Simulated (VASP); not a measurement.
**Band-structure run, with input and output: Be**

- system: Be (P4/mmm, 1 atom in the cell)
- method: Kohn-Sham DFT of a periodic cell, PBE, VASP PAW PBE potentials, recommended, no spin polarisation (VASP 6.6.1)

The structure was built on a prototype by a generator; it need not be a known phase.

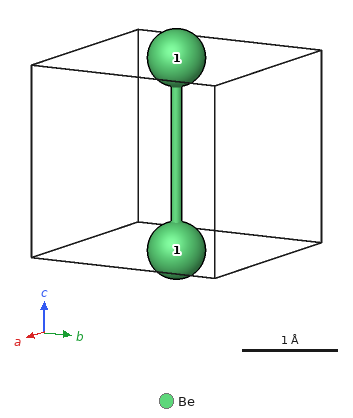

Figure 1. The structure as given in the input (ball-and-stick view of the cell of the calculation, seen at an oblique angle; atoms are numbered from 1 in the order of the input).

## INCAR
```
SYSTEM = Be
ALGO = Normal
AMIX = 0.1
EDIFF = 1E-6
ENCUT = 600
GGA = PE
IMIX = 1
ISIF = 2
ISMEAR = -5
LASPH = .True.
LCHARG = .False.
LREAL = .False.
LWAVE = .False.
NBANDS = 7
NELM = 80
PREC = Accurate
SIGMA = 0.1
```

## KPOINTS
```
k-points
0
Gamma
  12 12 13
  0 0 0
```

## KPOINTS_OPT
```
path GXMGZRAZ,XR,MA
20
line-mode
reciprocal
 0.0000000000  0.0000000000  0.0000000000  G
 0.0000000000  0.5000000000  0.0000000000  X

 0.0000000000  0.5000000000  0.0000000000  X
 0.5000000000  0.5000000000  0.0000000000  M

 0.5000000000  0.5000000000  0.0000000000  M
 0.0000000000  0.0000000000  0.0000000000  G

 0.0000000000  0.0000000000  0.0000000000  G
 0.0000000000  0.0000000000  0.5000000000  Z

 0.0000000000  0.0000000000  0.5000000000  Z
 0.0000000000  0.5000000000  0.5000000000  R

 0.0000000000  0.5000000000  0.5000000000  R
 0.5000000000  0.5000000000  0.5000000000  A

 0.5000000000  0.5000000000  0.5000000000  A
 0.0000000000  0.0000000000  0.5000000000  Z

 0.0000000000  0.5000000000  0.0000000000  X
 0.0000000000  0.5000000000  0.5000000000  R

 0.5000000000  0.5000000000  0.0000000000  M
 0.5000000000  0.5000000000  0.5000000000  A
```

## POSCAR
```
Be
1.0
    2.2327400000      0.0000000000      0.0000000000
    0.0000000000      2.2327400000      0.0000000000
    0.0000000000      0.0000000000      2.0656500000
Be
1
Direct
    0.5000000000      0.5000000000      0.0000000000
```

Hardware: 1 thread of Intel Xeon (Sapphire Rapids), 256 GiB of memory available, shared host.

Command:
```bash
cat potpaw_PBE.64/Be/POTCAR > POTCAR
mpirun -np 1 vasp_std > vasp.out
```

## OSZICAR
```
N       E                     dE             d eps       ncg     rms          rms(c)
DAV:   1    -0.157113775633E+01   -0.15711E+01   -0.96207E+02  2842   0.253E+02
DAV:   2    -0.278641727775E+01   -0.12153E+01   -0.11788E+01  3703   0.228E+01
DAV:   3    -0.278967835150E+01   -0.32611E-02   -0.34313E-02  3115   0.104E+00
DAV:   4    -0.278967917592E+01   -0.82442E-06   -0.86932E-06  3976   0.188E-02
DAV:   5    -0.278967917597E+01   -0.46740E-10   -0.22982E-09  3220   0.150E-04    0.760E-01
DAV:   6    -0.278453677790E+01    0.51424E-02   -0.23877E-04  3297   0.100E-01    0.682E-01
DAV:   7    -0.278061650235E+01    0.39203E-02   -0.17641E-04  3073   0.837E-02    0.612E-01
DAV:   8    -0.277760943036E+01    0.30071E-02   -0.13068E-04  3024   0.709E-02    0.550E-01
DAV:   9    -0.277529117191E+01    0.23183E-02   -0.98342E-05  3087   0.606E-02    0.493E-01
DAV:  10    -0.277349660923E+01    0.17946E-02   -0.74752E-05  2996   0.522E-02    0.443E-01
DAV:  11    -0.277210282060E+01    0.13938E-02   -0.57288E-05  3052   0.451E-02    0.398E-01
DAV:  12    -0.277101742049E+01    0.10854E-02   -0.44151E-05  2996   0.392E-02    0.357E-01
DAV:  13    -0.277017039081E+01    0.84703E-03   -0.34209E-05  3045   0.342E-02    0.321E-01
DAV:  14    -0.276950830732E+01    0.66208E-03   -0.26608E-05  3003   0.299E-02    0.288E-01
DAV:  15    -0.276899017024E+01    0.51814E-03   -0.20768E-05  3038   0.263E-02    0.258E-01
DAV:  16    -0.276858398514E+01    0.40619E-03   -0.12213E-05  2989   0.231E-02    0.232E-01
DAV:  17    -0.276826540003E+01    0.31859E-03   -0.12814E-05  3024   0.204E-02    0.209E-01
DAV:  18    -0.276801576894E+01    0.24963E-03   -0.10072E-05  3017   0.180E-02    0.188E-01
DAV:  19    -0.276782022891E+01    0.19554E-03   -0.79319E-06  3024   0.159E-02    0.168E-01
DAV:  20    -0.276766716418E+01    0.15306E-03   -0.62545E-06  3003   0.141E-02    0.151E-01
DAV:  21    -0.276754747799E+01    0.11969E-03   -0.49394E-06  3031   0.125E-02    0.136E-01
DAV:  22    -0.276745403216E+01    0.93446E-04   -0.39043E-06  3010   0.111E-02    0.122E-01
DAV:  23    -0.276738121875E+01    0.72813E-04   -0.30895E-06  3045   0.983E-03    0.110E-01
DAV:  24    -0.276732462643E+01    0.56592E-04   -0.24467E-06  2996   0.874E-03    0.985E-02
DAV:  25    -0.276728101543E+01    0.43611E-04   -0.14184E-05  2982   0.777E-03    0.816E-02
DAV:  26    -0.276724851128E+01    0.32504E-04   -0.10675E-06  2870   0.641E-03    0.734E-02
DAV:  27    -0.276722312967E+01    0.25382E-04   -0.83978E-07  2870   0.571E-03    0.661E-02
DAV:  28    -0.276720336833E+01    0.19761E-04   -0.66721E-07  2723   0.509E-03    0.594E-02
DAV:  29    -0.276718803897E+01    0.15329E-04   -0.52919E-07  2387   0.452E-03    0.535E-02
DAV:  30    -0.276717619842E+01    0.11841E-04   -0.42389E-07  1939   0.396E-03    0.481E-02
DAV:  31    -0.276716710385E+01    0.90946E-05   -0.34023E-07  1638   0.341E-03    0.433E-02
DAV:  32    -0.276716016551E+01    0.69383E-05   -0.27039E-07  1624   0.292E-03    0.389E-02
DAV:  33    -0.276715491581E+01    0.52497E-05   -0.21331E-07  1463   0.253E-03    0.350E-02
DAV:  34    -0.276715098602E+01    0.39298E-05   -0.16899E-07  1484   0.223E-03    0.315E-02
DAV:  35    -0.276714808261E+01    0.29034E-05   -0.13428E-07  1477   0.199E-03    0.284E-02
DAV:  36    -0.276714597673E+01    0.21059E-05   -0.10684E-07  1435   0.178E-03    0.255E-02
DAV:  37    -0.276714448688E+01    0.14899E-05   -0.85100E-08  1456   0.159E-03    0.230E-02
DAV:  38    -0.276714346962E+01    0.10173E-05   -0.67760E-08  1421   0.142E-03    0.207E-02
DAV:  39    -0.276714281312E+01    0.65650E-06   -0.53971E-08  1421   0.127E-03
   1 F= -.27671428E+01 E0= -.27671428E+01  d E =0.000000E+00
       N       E                     dE             ncg
DAV:   1     0.106487102060E+04   -0.17684E+05     2611
DAV:   2     0.736597271320E+03   -0.32827E+03     3444
DAV:   3     0.735445709490E+03   -0.11516E+01     2989
DAV:   4     0.735445093888E+03   -0.61560E-03     3864
DAV:   5     0.735445093869E+03   -0.18901E-07     3010
```

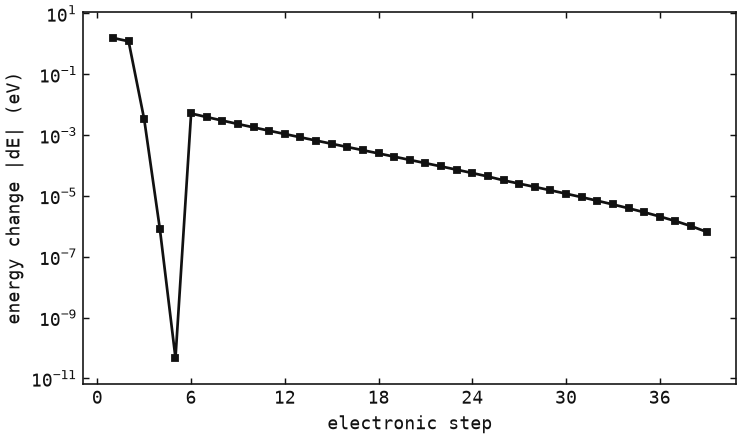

Figure 2. Convergence of the self-consistent field: energy change |dE| against the electronic step. It takes 39 electronic steps. The density is held fixed in the first few steps, and dE rises again when its update begins.

## Parts of OUTCAR
```
SYSTEM = Be
   AMIX = 0.1
   EDIFF = 1E-6
   ENCUT = 600
   GGA = PE
   IMIX = 1
   ISIF = 2
   ISMEAR = -5
   LASPH = .True.
   LREAL = .False.
   NELM = 80
   PREC = Accurate

 ion  position               nearest neighbor table
   1  0.500  0.500  0.000-

  LATTYP: Found a simple tetragonal cell.
 ALAT       =     2.2327400000
 C/A-ratio  =     0.9251637002

  Lattice vectors:

 A1 = (   2.2327400000,   0.0000000000,   0.0000000000)
 A2 = (   0.0000000000,   2.2327400000,   0.0000000000)
 A3 = (   0.0000000000,   0.0000000000,   2.0656500000)

Analysis of symmetry for initial positions (statically):
=====================================================================
 Subroutine PRICEL returns:
 Original cell was already a primitive cell.

 Routine SETGRP: Setting up the symmetry group for a
 simple tetragonal supercell.

 Subroutine GETGRP returns: Found 16 space group operations
 (whereof 16 operations were pure point group operations)
 out of a pool of 16 trial point group operations.

The static configuration has the point symmetry D_4h.

Analysis of symmetry for dynamics (positions and initial velocities):
=====================================================================
 Subroutine PRICEL returns:
 Original cell was already a primitive cell.

 Routine SETGRP: Setting up the symmetry group for a
 simple tetragonal supercell.

 Subroutine GETGRP returns: Found 16 space group operations
 (whereof 16 operations were pure point group operations)
 out of a pool of 16 trial point group operations.

The dynamic configuration has the point symmetry D_4h.

 Subroutine INISYM returns: Found 16 space group operations
 (whereof 16 operations are pure point group operations),
 and found     1 'primitive' translations

----------------------------------------------------------------------------------------

                                     Primitive cell

  volume of cell :      10.2975

  direct lattice vectors                    reciprocal lattice vectors
     2.232740000  0.000000000  0.000000000     0.447880183  0.000000000  0.000000000
     0.000000000  2.232740000  0.000000000     0.000000000  0.447880183  0.000000000
     0.000000000  0.000000000  2.065650000     0.000000000  0.000000000  0.484109118

  length of vectors
     2.232740000  2.232740000  2.065650000     0.447880183  0.447880183  0.484109118

  position of ions in fractional coordinates (direct lattice)
     0.500000000  0.500000000  0.000000000

  ion indices of the primitive-cell ions
   primitive index   ion index
                 1           1

----------------------------------------------------------------------------------------

 KPOINTS: k-points

Automatic generation of k-mesh.
 Grid dimensions read from file:
 generate k-points for:   12   12   13

 Generating k-lattice:

  Cartesian coordinates                     Fractional coordinates (reciprocal lattice)
     0.037323349  0.000000000  0.000000000     0.083333333  0.000000000  0.000000000
     0.000000000  0.037323349  0.000000000     0.000000000  0.083333333  0.000000000
     0.000000000  0.000000000  0.037239163     0.000000000  0.000000000  0.076923077

  Length of vectors
     0.037323349  0.037323349  0.037239163

  Shift w.r.t. Gamma in fractional coordinates (k-lattice)
     0.000000000  0.000000000  0.000000000

 TETIRR: Found   2814 inequivalent tetrahedra from    11232

 Subroutine IBZKPT returns following result:
 ===========================================

 Found    196 irreducible k-points:

 Following reciprocal coordinates:
            Coordinates               Weight
  0.000000  0.000000  0.000000      1.000000
  0.083333  0.000000  0.000000      4.000000
  0.166667  0.000000  0.000000      4.000000
  0.250000  0.000000  0.000000      4.000000
  0.333333  0.000000  0.000000      4.000000
  0.416667  0.000000  0.000000      4.000000
  0.500000  0.000000  0.000000      2.000000
  0.083333  0.083333  0.000000      4.000000
  0.166667  0.083333  0.000000      8.000000
  0.250000  0.083333  0.000000      8.000000
  0.333333  0.083333  0.000000      8.000000
  0.416667  0.083333  0.000000      8.000000
  0.500000  0.083333  0.000000      4.000000
  0.166667  0.166667  0.000000      4.000000
  0.250000  0.166667  0.000000      8.000000
  0.333333  0.166667  0.000000      8.000000
  0.416667  0.166667  0.000000      8.000000
  0.500000  0.166667  0.000000      4.000000
  0.250000  0.250000  0.000000      4.000000
  0.333333  0.250000  0.000000      8.000000
  0.416667  0.250000  0.000000      8.000000
  0.500000  0.250000  0.000000      4.000000
  0.333333  0.333333  0.000000      4.000000
  0.416667  0.333333  0.000000      8.000000
 [... further k-points ...]
   k-points           NKPTS =    196   k-points in BZ     NKDIM =    196   number of bands    NBANDS=      7
   number of dos      NEDOS =    301   number of ions     NIONS =      1
   total plane-waves  NPLWV =   5832
   dimension x,y,z NGX =    18 NGY =   18 NGZ =   18
   dimension x,y,z NGXF=    36 NGYF=   36 NGZF=   36
   ions per type =               1
   NGX,Y,Z   is equivalent  to a cutoff of  13.40, 13.40, 14.49 a.u.
   NGXF,Y,Z  is equivalent  to a cutoff of  26.80, 26.80, 28.97 a.u.
 SYSTEM =  Be
   PREC   = accura    normal or accurate (medium, high low for compatibility)
   ISTART =      0    job   : 0-new  1-cont  2-samecut
   ICHARG =      2    charge: 1-file 2-atom 10-const
   ISPIN  =      1    spin polarized calculation?
   LNONCOLLINEAR =      F non collinear calculations
   LSORBIT =      F    spin-orbit coupling
   LASPH  =      T    aspherical Exc in radial PAW
   ENCUT  =  600.0 eV  44.10 Ry    6.64 a.u.   4.46  4.46  4.13*2*pi/ulx,y,z
   NELM   =     80;   NELMIN=  2; NELMDL= -5     # of ELM steps
   EDIFF  = 0.1E-05   stopping-criterion for ELM
   LREAL  =      F    real-space projection
   EDIFFG = 0.1E-04   stopping-criterion for IOM
   NSW    =      0    number of steps for IOM
   IBRION =     -1    ionic relax: 0-MD 1-quasi-New 2-CG
   NFREE  =      0    steps in history (QN), initial steepest desc. (CG)
   ISIF   =      2    stress and relaxation
   ISYM   =      2    0-nonsym 1-usesym 2-fastsym
   POTIM  = 0.5000    time-step for ionic-motion
   TEBEG  =    0.0;   TEEND  =   0.0 temperature during run
   PSTRESS=    0.0 pullay stress
   NELECT =       2.0000    total number of electrons
   NUPDOWN=      -1.0000    fix difference up-down
   EMIN   =  10.00;   EMAX   =-10.00  energy-range for DOS
   EFERMI =   0.00;   METHOD = LEGACY
   ISMEAR =    -5;   SIGMA  =   0.10  broadening in eV -4-tet -1-fermi 0-gaus
   EFERMI_NEDOS =   21; number of points for ismear=-14 and -15
   IALGO  =     38    algorithm
   IMIX   =      1    mixing-type and parameters
     AMIX     =   0.10;   BMIX     =  1.00
     AMIX_MAG =   0.40;   BMIX_MAG =  1.00
  volume/ion in A,a.u.               =      10.30        69.49
  Fermi-wavevector in a.u.,A,eV,Ry     =   0.948070  1.791593 12.229420  0.898837
  Thomas-Fermi vector in A             =   2.076224
   LORBIT       =      0    0 simple, 1 ext, 2 COOP (PROOUT), +10 PAW based schemes
   GGA     = PE    functional components
   LHFCALC =     F    Hartree Fock is set to
   AEXX    =    0.0000 exact exchange contribution
   IVDW    =     0    specifies the selected vdW correction
   LEPSILON=     F    determine dielectric tensor
   LRPA    =     F    only Hartree local field effects (RPA)
 non-spin polarized calculation
 Fermi weights with tetrahedron method with Bloechl corrections
  energy-cutoff  :      600.00
  volume of cell :       10.30
 maximum number of plane-waves:       359
 NGX is ok and might be reduce to    18

 number of electron       2.0000000 magnetization

 Free energy of the ion-electron system (eV)
  ---------------------------------------------------
  ext. energy  EPLUGINS =         0.00000000
  ---------------------------------------------------
  free energy    TOTEN  =        -2.76714281 eV

  energy without entropy =       -2.76714281  energy(sigma->0) =       -2.76714281

 E-fermi :   4.7684     XC(G=0):  -9.7396     alpha+bet :-12.3595

 val. band max:        4.9841692713   @ k =   0.5000   0.4167   0.1538
 cond. band min:       4.5153012593   @ k =   0.5000   0.2500   0.2308
 fundamental gap:     -0.4688680119
 Fermi energy:         4.7683865504

 k-point     1 :       0.0000    0.0000    0.0000
  band No.  band energies     occupation
      1      -4.8995      2.00000
      2      16.9827      0.00000
      3      16.9827      0.00000
      4      20.9506      0.00000
      5      22.5924      0.00000
      6      24.7590      0.00000
      7      33.3026      0.00000

 k-point     2 :       0.0833    0.0000    0.0000
  band No.  band energies     occupation
      1      -4.7356      2.00000
      2      15.0769      0.00000
      3      17.1424      0.00000
      4      21.1006      0.00000
      5      23.8070      0.00000
      6      25.9499      0.00000
      7      33.0873      0.00000

 k-point     3 :       0.1667    0.0000    0.0000
  band No.  band energies     occupation
      1      -4.2454      2.00000
      2      11.9370      0.00000
      3      17.6087      0.00000
      4      21.5363      0.00000
      5      24.7038      0.00000
      6      29.6321      0.00000
      7      32.5211      0.00000

 k-point     4 :       0.2500    0.0000    0.0000
  band No.  band energies     occupation
      1      -3.4340      2.00000
      2       8.8734      0.00000
      3      18.3354      0.00000
      4      22.2076      0.00000
      5      25.6569      0.00000
      6      31.6998      0.00000
      7      33.9896      0.00000

 k-point     5 :       0.3333    0.0000    0.0000
  band No.  band energies     occupation
      1      -2.3185      2.00000
      2       6.1073     -0.00819
      3      19.2144      0.00000
      4      23.0033      0.00000
      5      26.8484      0.00000
      6      30.9427      0.00000
      7      34.0642      0.00000

 [... the levels of 18 k-points are left out ...]

 k-point    24 :       0.4167    0.3333    0.0000
  band No.  band energies     occupation
      1       1.7187      2.00000
      2       5.2779      0.13492
      3      12.0265      0.00000
      4      15.9498      0.00000
      5      25.4791      0.00000
      6      37.2026      0.00000
      7      39.8424      0.00000

 [... further k-points ...]

------------------------ aborting loop because EDIFF is reached ----------------------------------------

  FORCE on cell =-STRESS in cart. coord.  units (eV):
  Direction    XX          YY          ZZ          XY          YZ          ZX
  --------------------------------------------------------------------------------------
  -------------------------------------------------------------------------------------
  Total        0.0251072      0.0251072     -0.1360290      0.0000000      0.0000000      0.0000000
  in kB        3.9063909      3.9063909    -21.1645553      0.0000000      0.0000000      0.0000000
  external PRESSURE =      -4.4505911 kB  Pullay stress =       0.0000000 kB

 VOLUME and BASIS-vectors are now :
 -----------------------------------------------------------------------------
  energy-cutoff  :      600.00
  volume of cell :       10.30
      direct lattice vectors                 reciprocal lattice vectors
     2.232740000  0.000000000  0.000000000     0.447880183  0.000000000  0.000000000
     0.000000000  2.232740000  0.000000000     0.000000000  0.447880183  0.000000000
     0.000000000  0.000000000  2.065650000     0.000000000  0.000000000  0.484109118

 POSITION                                       TOTAL-FORCE (eV/Angst)
 -----------------------------------------------------------------------------------
      1.11637      1.11637      0.00000         0.000000      0.000000      0.000000
 -----------------------------------------------------------------------------------
    total drift:                               -0.000000     -0.000000     -0.000000

  FREE ENERGIE OF THE ION-ELECTRON SYSTEM (eV)
  ---------------------------------------------------
  free  energy   TOTEN  =        -2.7671428131 eV

  energy  without entropy=       -2.7671428131  energy(sigma->0) =       -2.76714281
```

## CONTCAR
```
Be
   1.00000000000000
     2.2327400000000002    0.0000000000000000    0.0000000000000000
     0.0000000000000000    2.2327400000000002    0.0000000000000000
     0.0000000000000000    0.0000000000000000    2.0656500000000002
  Be
     1
Direct
     0.5000000000000000    0.5000000000000000    0.0000000000000000

  0.00000000E+00  0.00000000E+00  0.00000000E+00
```

## Key numbers

| quantity | value |
| --- | --- |
| outcome | converged |
| space group (tolerance 0.01 Å) | P4/mmm (123) |
| electrons treated | 2 |
| free energy | −2.7671 eV |
| Fermi energy of the self-consistent step | 4.768 eV |
| gap on the k-point mesh | none (metallic) |
| gap on the band path | 0.00 eV |
| pressure | −0.45 GPa |
| largest force (length of the vector) | under 0.001 eV/Å |
| wall time | 25 s |
| peak memory | 0.13 GiB |

## Notes

Settings chosen away from the usual ones: IMIX set to 1; AMIX set to 0.1; ISMEAR set to -5; SIGMA set to 0.1.
